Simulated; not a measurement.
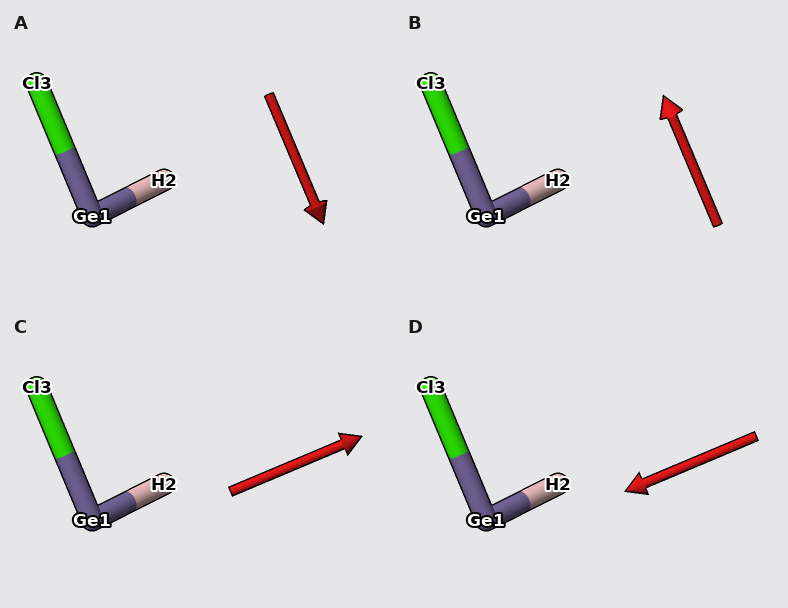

The same molecule four times, each with an arrow. The computed structure is the end point of a PBE0-D4/def2-TZVP optimisation. Level of theory: RKS PBE0-D4/def2-TZVP.

Question: Which arrow points along the dipole moment, from the negative to the positive end?

Answer: A. The dipole moment is 1.77 D; it points from the side of Cl3 to the side of Ge1, H2 (the outermost atoms at the two ends).

Timing: a run of the PBE0-D4/def2-TZVP vibrational analysis behind this (3 atoms in its input) took 6 s of wall time on 4 threads of Arm Neoverse V1. The host was shared, and the program was a development build.
